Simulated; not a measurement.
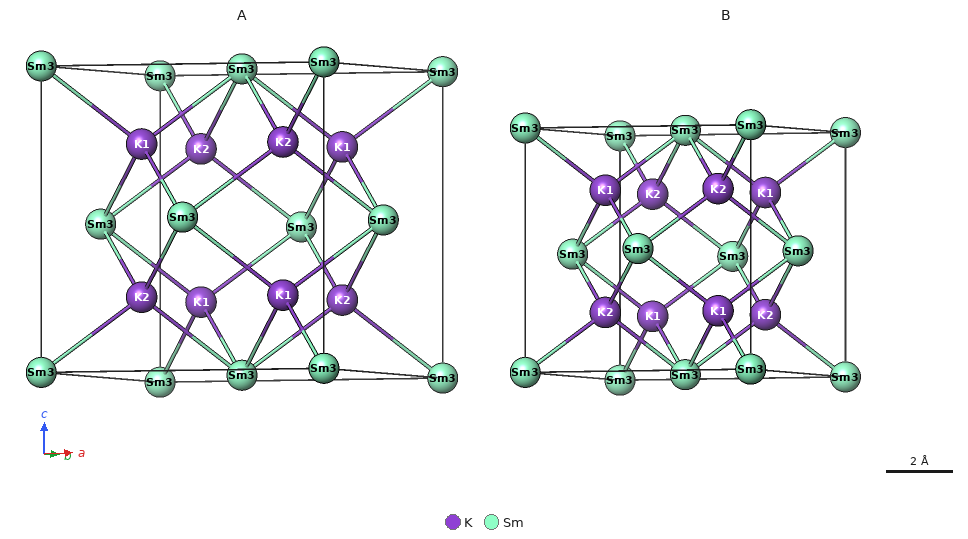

Two geometries of a crystal of K2Sm (a generated structure, set up in Fm-3m) (coarse preliminary run), drawn at one scale. One is the start of a relaxation, the other its converged end. A ball-and-stick model of the conventional cell (4 times the calculation's cell), seen from a free direction. Lengths and directions refer to the drawn axes.

All numbers below come from DFT PBE, scalar-relativistic, plane waves, PAW; 4f electrons in the core of a trivalent norm-conserving potential. Set-up: plane-wave cutoff 690 eV; k-point mesh 4 × 4 × 4; occupations gaussian; smearing width 0.1 eV; no spin polarisation; cell and atoms relaxed; force threshold 0.04 eV/Å; at most 70 steps.

Which one is relaxed?

Answer. Structure A is the relaxed one. After 6 accepted moves (8 points after the start) the energy has fallen by 641 meV per atom. All forces vanish by symmetry, so only the cell relaxes. The pressure goes from 8.45 to 0.07 GPa. The SCF was repeated twice at an unchanged geometry on a basis and grid sized afresh for the cell, which shifted the energy by 30.0 meV per atom at most. The atoms keep their places relative to the cell (all moves are under 0.005 Å). Cell: a = b = c 7.509 → 9.415 Å (+25.4 %). Volume +97.1 %. Some distances before and after: K1–Sm3 3.252 → 4.077 Å. The space group stays Fm-3m (No. 225). The run took 29 s on 1 thread of Arm Neoverse V1, on a shared host, peak memory 0.49 GiB.
